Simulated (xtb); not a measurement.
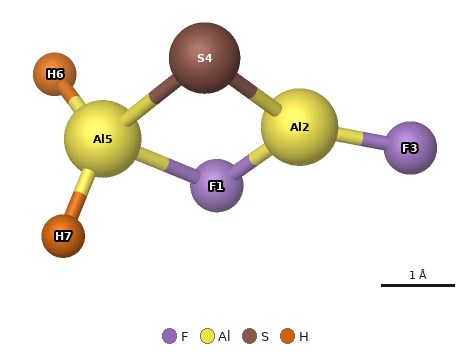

Figure 1. The input geometry (ball-and-stick view, seen at a tilt; atoms are numbered from 1 in the order of the input). Sticks mark near contacts. Bond lengths as drawn: Al–F 1.64 to 1.98 Å, Al–H 1.54 Å and Al–S 2.15 to 2.31 Å.

# Geometry relaxation, with input and output: Al2H2SF2 (charge +1) (part 1 of 4)

System: Al2H2SF2, charge +1, multiplicity 2.
Method: GFN2-xTB (xtb 6.7.1).

The geometry was optimised with GFN2-xTB.

**Output**
```
* xtb version 6.7.1
$$$$$$$$$$$$$$$$$$$$$$$$$$$$$$$$$$$$$$$$$$$$$$$$$$$$$$$$$$$$$$$$$$$$$$$$
 CONSTRAINTS & SCANS: DEBUG SECTION
$$$$$$$$$$$$$$$$$$$$$$$$$$$$$$$$$$$$$$$$$$$$$$$$$$$$$$$$$$$$$$$$$$$$$$$$
   ID    Z sym.   atoms
    1    9 F      1, 3
    2   13 Al     2, 5
    3   16 S      4
    4    1 H      6, 7
$$$$$$$$$$$$$$$$$$$$$$$$$$$$$$$$$$$$$$$$$$$$$$$$$$$$$$$$$$$$$$$$$$$$$$$$

           -------------------------------------------------
          |                Calculation Setup                |
           -------------------------------------------------

          program call               : xtb start.xyz --input xtb.inp -o normal -v
          coordinate file            : start.xyz
          xtbhome directory          : .
          path for xtb               : [file]
          xcontrol input file        : xtb.inp
          omp threads                :                     1

           -------------------------------------------------
          |                 G F N 2 - x T B                 |
           -------------------------------------------------

      * Hamiltonian:
        H0-scaling (s, p, d)           1.850000    2.230000    2.230000
        zeta-weighting                 0.500000
      * Dispersion:
        s8                             2.700000
        a1                             0.520000
        a2                             5.000000
        s9                             5.000000
      * Repulsion:
        kExp                           1.500000    1.000000
        rExp                           1.000000
      * Coulomb:
        alpha                          2.000000
        third order                    shell-resolved
        anisotropic                    true
        a3                             3.000000
        a5                             4.000000
        cn-shift                       1.200000
        cn-exp                         4.000000
        max-rad                        5.000000

          ...................................................
          :                      SETUP                      :
          :.................................................:
          :  # basis functions                  40          :
          :  # atomic orbitals                  37          :
          :  # shells                           15          :
          :  # electrons                        27          :
          :  max. iterations                   250          :
          :  Hamiltonian                  GFN2-xTB          :
          :  restarted?                      false          :
          :  GBSA solvation                  false          :
          :  PC potential                    false          :
          :  electronic temp.          300.0000000     K    :
          :  accuracy                    1.0000000          :
          :  -> integral cutoff          0.2500000E+02      :
          :  -> integral neglect         0.1000000E-07      :
          :  -> SCF convergence          0.1000000E-05 Eh   :
          :  -> wf. convergence          0.1000000E-03 e    :
          :  Broyden damping             0.4000000          :
          :  net charge                          1          :
          :  unpaired electrons                  1          :
          ...................................................

 iter      E             dE          RMSdq      gap      omega  full diag
   1    -15.5064415 -0.155064E+02  0.213E+01    4.44       0.0  T
   2    -15.5923227 -0.858812E-01  0.132E+01    2.82       1.0  T
   3    -15.5123933  0.799294E-01  0.811E+00    3.70       1.0  T
   4    -15.6237829 -0.111390E+00  0.797E+00    3.45       1.0  T
   5    -15.6263272 -0.254432E-02  0.268E+00    3.46       1.0  T
   6    -15.6185638  0.776338E-02  0.491E+00    3.62       1.0  T
   7    -15.6237273 -0.516344E-02  0.331E+00    3.76       1.0  T
   8    -15.6494702 -0.257430E-01  0.128E+00    3.70       1.0  T
   9    -15.6498854 -0.415179E-03  0.996E-01    3.69       1.0  T
  10    -15.6499579 -0.725067E-04  0.735E-01    3.70       1.0  T
  11    -15.6495249  0.433005E-03  0.455E-01    3.70       1.0  T
  12    -15.6499282 -0.403254E-03  0.256E-01    3.69       1.0  T
  13    -15.6495373  0.390907E-03  0.496E-01    3.67       1.0  T
  14    -15.6500230 -0.485696E-03  0.161E-01    3.69       1.0  T
  15    -15.6500755 -0.525680E-04  0.561E-02    3.68       1.0  T
  16    -15.6500793 -0.377276E-05  0.388E-02    3.68       1.0  T
  17    -15.6500824 -0.308408E-05  0.100E-02    3.68       3.8  T
  18    -15.6500826 -0.183418E-06  0.157E-03    3.68      24.0  T
  19    -15.6500826  0.162251E-08  0.179E-03    3.68      21.2  T
  20    -15.6500826 -0.710713E-08  0.479E-04    3.68      79.0  T
  21    -15.6500826 -0.162427E-09  0.368E-04    3.68     102.7  T

   *** convergence criteria satisfied after 21 iterations ***

         #    Occupation            Energy/Eh            Energy/eV
      -------------------------------------------------------------
         1        2.0000           -1.0529404             -28.6520
       ...           ...                  ...                  ...
         8        2.0000           -0.7101911             -19.3253
         9        2.0000           -0.7029512             -19.1283
        10        2.0000           -0.7001828             -19.0529
        11        2.0000           -0.6596792             -17.9508
        12        1.9883           -0.6383856             -17.3714
        13        1.6634           -0.6348189             -17.2743
        14        1.3484           -0.6335796             -17.2406 (HOMO)
        15                         -0.4982540             -13.5582 (LUMO)
        16                         -0.4291859             -11.6787
        17                         -0.4113817             -11.1943
        18                         -0.4061520             -11.0520
        19                         -0.3728496             -10.1458
       ...                                ...                  ...
        37                          1.3075745              35.5809
      -------------------------------------------------------------
                  HL-Gap            0.1353256 Eh            3.6824 eV
             Fermi-level           -0.6000456 Eh          -16.3281 eV

 SCC (total)                   0 d,  0 h,  0 min,  0.013 sec
 SCC setup                      ...        0 min,  0.000 sec (  0.666%)
 Dispersion                     ...        0 min,  0.000 sec (  0.262%)
 classical contributions        ...        0 min,  0.000 sec (  0.051%)
 integral evaluation            ...        0 min,  0.001 sec ( 10.454%)
 iterations                     ...        0 min,  0.009 sec ( 68.654%)
 molecular gradient             ...        0 min,  0.002 sec ( 18.630%)
 printout                       ...        0 min,  0.000 sec (  1.176%)

         :::::::::::::::::::::::::::::::::::::::::::::::::::::
         ::                     SUMMARY                     ::
         :::::::::::::::::::::::::::::::::::::::::::::::::::::
         :: total energy             -15.594261231884 Eh    ::
         :: gradient norm              0.044299457641 Eh/a0 ::
         :: HOMO-LUMO gap              3.682396245357 eV    ::
         ::.................................................::
         :: HOMO orbital eigv.       -17.240577436316 eV    ::
         :: LUMO orbital eigv.       -13.558181190959 eV    ::
         ::.................................................::
         :: SCC energy               -15.650080414131 Eh    ::
         :: -> isotropic ES            0.173688874967 Eh    ::
         :: -> anisotropic ES         -0.004382892067 Eh    ::
         :: -> anisotropic XC         -0.008043651681 Eh    ::
         :: -> dispersion             -0.003697926606 Eh    ::
         :: repulsion energy           0.055819182247 Eh    ::
         :: add. restraining           0.000000000000 Eh    ::
         :: total charge               1.000000000001 e     ::
         ::.................................................::
         :: atomisation energy         0.620572415555 Eh    ::
         :::::::::::::::::::::::::::::::::::::::::::::::::::::

      -----------------------------------------------------------
     |                   =====================                   |
     |                        A N C O P T                        |
     |                   =====================                   |
     |               Approximate Normal Coordinate               |
     |                Rational Function Optimizer                |
      -----------------------------------------------------------

          ...................................................
          :                      SETUP                      :
          :.................................................:
          :   optimization level            normal          :
          :   max. optcycles                   200          :
          :   ANC micro-cycles                  20          :
          :   degrees of freedom                15          :
          :.................................................:
          :   RF solver                   davidson          :
          :   write xtbopt.log                true          :
          :   linear?                        false          :
          :   energy convergence         0.5000000E-05 Eh   :
          :   grad. convergence          0.1000000E-02 Eh/α :
          :   maximum RF displ.          1.0000000          :
          :   Hlow (freq-cutoff)         0.1000000E-01      :
          :   Hmax (freq-cutoff)         5.0000000          :
          :   S6 in model hess.         20.0000000          :
          ...................................................

generating ANC from exact Hessian ...
Using Lindh-Hessian (1995)
 Shifting diagonal of input Hessian by    9.3748287080395332E-003
 Lowest  eigenvalues of input Hessian
    0.000000    0.000000    0.000000    0.000000    0.000000    0.000000
    0.010000    0.011815    0.013195    0.016610    0.018559    0.019877
    0.041382    0.076102    0.097730    0.181423    0.279270    0.455318
 Highest eigenvalues
    0.181423    0.279270    0.455318    0.473015    0.946153    1.529803

........................................................................
.............................. CYCLE    1 ..............................
........................................................................

 iter      E             dE          RMSdq      gap      omega  full diag
   1    -15.6500826 -0.156501E+02  0.205E-04    3.68       0.0  T
   2    -15.6500826  0.626143E-08  0.163E-03    3.68      23.2  T
   3    -15.6500826 -0.634419E-08  0.587E-05    3.68     644.0  T
   4    -15.6500826 -0.703793E-11  0.200E-05    3.68    1893.3  T
     SCC iter.                  ...        0 min,  0.002 sec
     gradient                   ...        0 min,  0.002 sec
 * total energy  :   -15.5942612 Eh     change       -0.2819096E-09 Eh
   gradient norm :     0.0442992 Eh/α   predicted     0.0000000E+00 (-100.00%)
   displ. norm   :     0.3109930 α      lambda       -0.6012865E-02
   maximum displ.:     0.2539737 α      in ANC's #5, #4, #10, ...

........................................................................
.............................. CYCLE    2 ..............................
........................................................................

 iter      E             dE          RMSdq      gap      omega  full diag
   1    -15.6449139 -0.156449E+02  0.254E+00    3.40       0.0  T
   2    -15.6335347  0.113792E-01  0.309E+00    3.19       1.0  T
   3    -15.6385084 -0.497367E-02  0.214E+00    3.38       1.0  T
   4    -15.6347507  0.375766E-02  0.279E+00    3.23       1.0  T
   5    -15.6445049 -0.975419E-02  0.137E+00    3.23       1.0  T
   6    -15.6466307 -0.212580E-02  0.852E-01    3.33       1.0  T
   7    -15.6468340 -0.203253E-03  0.393E-01    3.32       1.0  T
   8    -15.6468829 -0.488980E-04  0.216E-01    3.33       1.0  T
   9    -15.6468826  0.263715E-06  0.127E-01    3.33       1.0  T
  10    -15.6469046 -0.219995E-04  0.529E-02    3.32       1.0  T
  11    -15.6469101 -0.554118E-05  0.160E-02    3.33       2.4  T
  12    -15.6469104 -0.216139E-06  0.187E-02    3.33       2.0  T
  13    -15.6469104 -0.753201E-07  0.412E-03    3.33       9.2  T
  14    -15.6469104 -0.815351E-08  0.363E-03    3.33      10.4  T
  15    -15.6469104 -0.959023E-08  0.259E-04    3.33     145.9  T
  16    -15.6469104  0.960654E-11  0.173E-04    3.33     218.3  T
     SCC iter.                  ...        0 min,  0.006 sec
     gradient                   ...        0 min,  0.002 sec
 * total energy  :   -15.5981042 Eh     change       -0.3842992E-02 Eh
   gradient norm :     0.0190234 Eh/α   predicted    -0.3297206E-02 ( -14.20%)
   displ. norm   :     0.2725928 α      lambda       -0.2084306E-02
   maximum displ.:     0.2466563 α      in ANC's #5, #4, #12, ...

........................................................................
.............................. CYCLE    3 ..............................
........................................................................

 iter      E             dE          RMSdq      gap      omega  full diag
   1    -15.6466004 -0.156466E+02  0.215E+00    3.24       0.0  T
   2    -15.6435784  0.302206E-02  0.168E+00    3.26       1.0  T
   3    -15.6354535  0.812491E-02  0.243E+00    3.05       1.0  T
   4    -15.6467358 -0.112823E-01  0.115E+00    3.20       1.0  T
   5    -15.6471237 -0.387945E-03  0.387E-01    3.18       1.0  T
   6    -15.6472151 -0.913427E-04  0.184E-01    3.21       1.0  T
   7    -15.6472302 -0.151384E-04  0.980E-02    3.20       1.0  T
   8    -15.6472350 -0.474597E-05  0.530E-02    3.20       1.0  T
   9    -15.6472376 -0.266304E-05  0.371E-02    3.21       1.0  T
  10    -15.6472373  0.372500E-06  0.261E-02    3.21       1.5  T
  11    -15.6472381 -0.857378E-06  0.583E-03    3.21       6.5  T
  12    -15.6472382 -0.657683E-07  0.273E-03    3.21      13.8  T
  13    -15.6472382 -0.832591E-08  0.108E-03    3.21      35.1  T
  14    -15.6472382 -0.213466E-08  0.279E-04    3.21     135.5  T
  15    -15.6472382 -0.533031E-10  0.311E-04    3.21     121.6  T
     SCC iter.                  ...        0 min,  0.006 sec
     gradient                   ...        0 min,  0.002 sec
 * total energy  :   -15.5992696 Eh     change       -0.1165403E-02 Eh
   gradient norm :     0.0114176 Eh/α   predicted    -0.1119588E-02 (  -3.93%)
   displ. norm   :     0.0973097 α      lambda       -0.5616744E-03
   maximum displ.:     0.0541793 α      in ANC's #5, #4, #12, ...

........................................................................
.............................. CYCLE    4 ..............................
........................................................................
```

Cost: the xtb run behind this (7 atoms in its input) took 0.15 s of wall time on one thread of Arm Neoverse N1. Launch command: `xtb start.xyz --input xtb.inp -o normal -v > run.log`. The host was shared, so the time is rough.
